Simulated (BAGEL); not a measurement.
# CBr3F (tribromofluoromethane): levels of theory compared

We compute a comparison of 3 runs (HF/3-21G, HF/cc-pVDZ, HF/6-31G*) of CBr3F (tribromofluoromethane). 

The calculation is run with BAGEL 1.2.2.

## Step 1: The molecule

The species is CBr3F (5 atoms), meant as a singlet with charge 0. SMILES: `FC(Br)(Br)Br`. The C2–Br4 distance was set to 3.478 Å, away from the relaxed value. At this shape a bond of the SMILES string is far longer than usual.

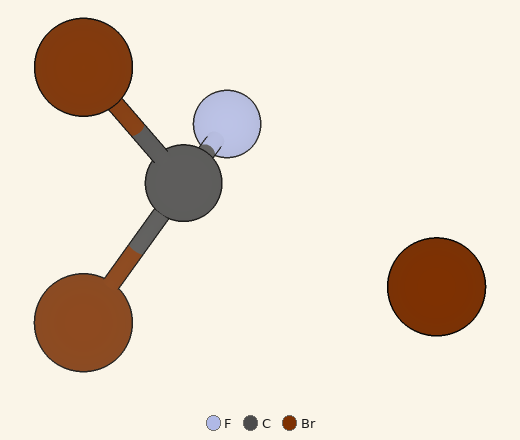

Viewed from a chosen angle; fluorine light blue, carbon dark grey, bromine brown.

## Step 2: The energy at HF/3-21G (density fitting with cc-pvqz-jkfit) (run 1)

Contents of calc.json:

```json
{ "bagel": [

{
  "title": "molecule",
  "basis": "3-21g",
  "df_basis": "cc-pvqz-jkfit",
  "angstrom": true,
  "geometry": [
    { "atom": "F", "xyz": [    1.970116,   -0.355423,    1.349998 ] },
    { "atom": "C", "xyz": [    0.856386,    0.368377,    1.275688 ] },
    { "atom": "Br", "xyz": [   -0.200374,    0.026357,    2.856968 ] },
    { "atom": "Br", "xyz": [   -0.882570,   -0.582910,   -1.582330 ] },
    { "atom": "Br", "xyz": [    1.347856,    2.234757,    1.180508 ] }
  ]
},
{
  "title": "hf"
},
{
  "title": "print",
  "file": "orbitals.molden",
  "orbitals": true
}

]}
```

The run is started by

```console
$ BAGEL_NUM_THREADS=1 BAGEL calc.json > calc.out
```

The log of the run:

```text
* using 1 threads per process

  ===============================================================
  ===============================================================

  *** Geometry ***

  { "atom" : "F", "xyz" : [      3.722980,     -0.671652,      2.551126 ] },
  { "atom" : "C", "xyz" : [      1.618335,      0.696132,      2.410701 ] },
  { "atom" : "Br", "xyz" : [     -0.378652,      0.049808,      5.398887 ] },
  { "atom" : "Br", "xyz" : [     -1.667816,     -1.101540,     -2.990170 ] },
  { "atom" : "Br", "xyz" : [      2.547079,      4.223079,      2.230837 ] },

  Number of auxiliary basis functions:      866

  Since a DF basis is specified, we compute 2- and 3-index integrals:
    o Being stored without compression. Storage requirement is 0.049 GB

  Number of basis functions:       84
  Number of electrons      :      120

    * METHOD: MOLECULE                             0.87

  *** RHF ***

  === Nuclear Repulsion ===
   824.1718793609

      * DIIS with orbital gradients will be used.

  === RHF iteration (3-21g) ===
      0      -7816.17035084          0.01868353           0.47
      1      -7815.65538142          0.02726983           0.47
      2      -7816.39796645          0.00653800           0.48
      3      -7816.46307611          0.00311400           0.48
      4      -7816.49259753          0.00129062           0.47
      5      -7816.49707024          0.00085271           0.48
      6      -7816.49807725          0.00052427           0.48
      7      -7816.49842280          0.00011299           0.48
      8      -7816.49845011          0.00002803           0.48
      9      -7816.49845166          0.00001105           0.48
     10      -7816.49845211          0.00000432           0.47
     11      -7816.49845222          0.00000269           0.47
     12      -7816.49845228          0.00000209           0.48
     13      -7816.49845234          0.00000166           0.47
     14      -7816.49845237          0.00000094           0.47
     15      -7816.49845238          0.00000041           0.46
     16      -7816.49845238          0.00000019           0.47
     17      -7816.49845238          0.00000007           0.47
     18      -7816.49845238          0.00000003           0.47
     19      -7816.49845238          0.00000002           0.47
     20      -7816.49845238          0.00000001           0.48
     21      -7816.49845238          0.00000001           0.47
    * SCF iteration converged.

    * Permanent dipole moment:
           (   -0.657414,    -0.965914,    -1.879479) a.u.

    * METHOD: HF                                  11.00

    * METHOD: PRINT                                0.02

  ===============================================================
```

It took 12 s on 1 thread of Arm Neoverse V1, shared host; peak memory 0.27 GiB.

## Step 3: The energy at HF/cc-pVDZ (density fitting with cc-pvqz-jkfit) (run 2)

Contents of job.json:

```json
{ "bagel": [

{
  "title": "molecule",
  "basis": "cc-pvdz.json",
  "df_basis": "cc-pvqz-jkfit",
  "angstrom": "true",
  "geometry": [
    { "atom": "F", "xyz": [       1.970116,      -0.355423,       1.349998 ] },
    { "atom": "C", "xyz": [       0.856386,       0.368377,       1.275688 ] },
    { "atom": "Br", "xyz": [      -0.200374,       0.026357,       2.856968 ] },
    { "atom": "Br", "xyz": [      -0.882570,      -0.582910,      -1.582330 ] },
    { "atom": "Br", "xyz": [       1.347856,       2.234757,       1.180508 ] }
  ]
},

{
  "title": "hf"
},

{
  "title": "print",
  "file": "orbitals.molden",
  "orbitals": "true"
}

]}
```

The basis set cc-pVDZ is read from a file made from the Basis Set Exchange's data (not shown).

The run is started by

```console
$ BAGEL_NUM_THREADS=1 BAGEL job.json > job.out
```

The log of the run:

```text
* using 1 threads per process

  ===============================================================
  ===============================================================

  *** Geometry ***

  { "atom" : "F", "xyz" : [      3.722980,     -0.671652,      2.551126 ] },
  { "atom" : "C", "xyz" : [      1.618335,      0.696132,      2.410701 ] },
  { "atom" : "Br", "xyz" : [     -0.378652,      0.049808,      5.398887 ] },
  { "atom" : "Br", "xyz" : [     -1.667816,     -1.101540,     -2.990170 ] },
  { "atom" : "Br", "xyz" : [      2.547079,      4.223079,      2.230837 ] },

  Number of auxiliary basis functions:      866

  Since a DF basis is specified, we compute 2- and 3-index integrals:
    o Being stored without compression. Storage requirement is 0.082 GB

  Number of basis functions:      109
  Number of electrons      :      120

    * METHOD: MOLECULE                             1.12

  *** RHF ***

  === Nuclear Repulsion ===
   824.1718793609

      * DIIS with orbital gradients will be used.

  === RHF iteration (cc-pvdz.json) ===
      0      -7853.98045298          0.01380771           0.64
      1      -7853.59460096          0.02049821           0.64
      2      -7854.23871423          0.00377794           0.63
      3      -7854.26778661          0.00095257           0.63
      4      -7854.27006147          0.00025204           0.65
      5      -7854.27042244          0.00012556           0.65
      6      -7854.27054879          0.00008287           0.65
      7      -7854.27062099          0.00005857           0.64
      8      -7854.27069784          0.00003511           0.63
      9      -7854.27072492          0.00002285           0.62
     10      -7854.27072808          0.00001010           0.64
     11      -7854.27072972          0.00000492           0.64
     12      -7854.27072987          0.00000210           0.63
     13      -7854.27072990          0.00000097           0.64
     14      -7854.27072990          0.00000064           0.64
     15      -7854.27072990          0.00000035           0.64
     16      -7854.27072990          0.00000023           0.64
     17      -7854.27072990          0.00000014           0.64
     18      -7854.27072990          0.00000010           0.64
     19      -7854.27072990          0.00000007           0.63
     20      -7854.27072990          0.00000005           0.64
     21      -7854.27072990          0.00000002           0.64
     22      -7854.27072990          0.00000001           0.64
     23      -7854.27072990          0.00000001           0.64
    * SCF iteration converged.

    * Permanent dipole moment:
           (   -0.883353,    -1.050454,    -2.199365) a.u.

    * METHOD: HF                                  16.10

    * METHOD: PRINT                                0.03

  ===============================================================
```

Wall time 17 s (1 thread of Arm Neoverse V1, shared host); peak memory 0.35 GiB.

## Step 4: The energy at HF/6-31G(d) (density fitting with cc-pvqz-jkfit, spherical functions) (run 3)

Contents of calc.json:

```json
{ "bagel": [

{
  "title": "molecule",
  "basis": "6-31gs.json",
  "df_basis": "cc-pvqz-jkfit",
  "angstrom": true,
  "geometry": [
    { "atom": "F", "xyz": [       1.970116,      -0.355423,       1.349998 ] },
    { "atom": "C", "xyz": [       0.856386,       0.368377,       1.275688 ] },
    { "atom": "Br", "xyz": [      -0.200374,       0.026357,       2.856968 ] },
    { "atom": "Br", "xyz": [      -0.882570,      -0.582910,      -1.582330 ] },
    { "atom": "Br", "xyz": [       1.347856,       2.234757,       1.180508 ] }
  ]
},

{ "title": "hf" },

{ "title": "print", "file": "orbitals.molden", "orbitals": true }

]}
```

The basis set 6-31G* is read from a file made from the Basis Set Exchange's data (not shown).

The run is started by

```console
$ BAGEL_NUM_THREADS=1 BAGEL calc.json > calc.out
```

The log of the run:

```text
* using 1 threads per process

  ===============================================================
  ===============================================================

  *** Geometry ***

  { "atom" : "F", "xyz" : [      3.722980,     -0.671652,      2.551126 ] },
  { "atom" : "C", "xyz" : [      1.618335,      0.696132,      2.410701 ] },
  { "atom" : "Br", "xyz" : [     -0.378652,      0.049808,      5.398887 ] },
  { "atom" : "Br", "xyz" : [     -1.667816,     -1.101540,     -2.990170 ] },
  { "atom" : "Br", "xyz" : [      2.547079,      4.223079,      2.230837 ] },

  Number of auxiliary basis functions:      866

  Since a DF basis is specified, we compute 2- and 3-index integrals:
    o Being stored without compression. Storage requirement is 0.107 GB

  Number of basis functions:      124
  Number of electrons      :      120

    * METHOD: MOLECULE                             1.23

  *** RHF ***

  === Nuclear Repulsion ===
   824.1718793609

      * DIIS with orbital gradients will be used.

  === RHF iteration (6-31gs.json) ===
      0      -7853.10376537          0.01448497           0.74
      1      -7852.53579754          0.02163446           0.74
      2      -7853.33589551          0.00507355           0.73
      3      -7853.39486823          0.00165711           0.73
      4      -7853.40381157          0.00051200           0.75
      5      -7853.40608167          0.00036850           0.74
      6      -7853.40748727          0.00027327           0.74
      7      -7853.40867268          0.00015375           0.73
      8      -7853.40926555          0.00008439           0.73
      9      -7853.40947902          0.00005640           0.74
     10      -7853.40959637          0.00003341           0.74
     11      -7853.40961127          0.00001907           0.73
     12      -7853.40961584          0.00002150           0.74
     13      -7853.40961708          0.00001133           0.73
     14      -7853.40961777          0.00000223           0.74
     15      -7853.40961778          0.00000117           0.73
     16      -7853.40961779          0.00000075           0.73
     17      -7853.40961780          0.00000045           0.73
     18      -7853.40961781          0.00000034           0.76
     19      -7853.40961781          0.00000021           0.74
     20      -7853.40961781          0.00000013           0.76
     21      -7853.40961781          0.00000005           0.75
     22      -7853.40961781          0.00000002           0.75
     23      -7853.40961781          0.00000001           0.74
     24      -7853.40961781          0.00000001           0.75
    * SCF iteration converged.

    * Permanent dipole moment:
           (   -1.017946,    -1.127812,    -2.425518) a.u.

    * METHOD: HF                                  19.39

    * METHOD: PRINT                                0.04

  ===============================================================
```

Run time: 21 s. Hardware: 1 thread of Arm Neoverse V1, shared host; peak memory 0.41 GiB.

## Step 5: All runs side by side

```
run                                                                level   energy (Eh)  dipole moment (D)  HOMO energy (eV)  LUMO energy (eV)  wall time
  1                        HF/3-21G (density fitting with cc-pvqz-jkfit)  -7816.498452               5.63             -8.78             -3.14       12 s
  2                      HF/cc-pVDZ (density fitting with cc-pvqz-jkfit)  -7854.270730               6.59             -9.04             -3.32       17 s
  3  HF/6-31G* (density fitting with cc-pvqz-jkfit, spherical functions)  -7853.409618               7.27             -9.13             -3.41       21 s
```

## Step 6: Results

```
            quantity           value
 run 3: total energy  -7853.40962 Eh
run 3: dipole moment          7.27 D
  run 3: HOMO energy        -9.13 eV
  run 3: LUMO energy        -3.41 eV
run 3: HOMO–LUMO gap         5.71 eV
```

The dipole moment (its size) runs from 5.63 D (HF/3-21G) to 7.27 D (HF/6-31G*). The HOMO–LUMO gap runs from 5.64 eV (HF/3-21G) to 5.72 eV (HF/cc-pVDZ). In runs 1, 2, 3 a closed-shell determinant meets a far-stretched bond, which it describes badly. All runs together took 51 s, the longest 21 s.
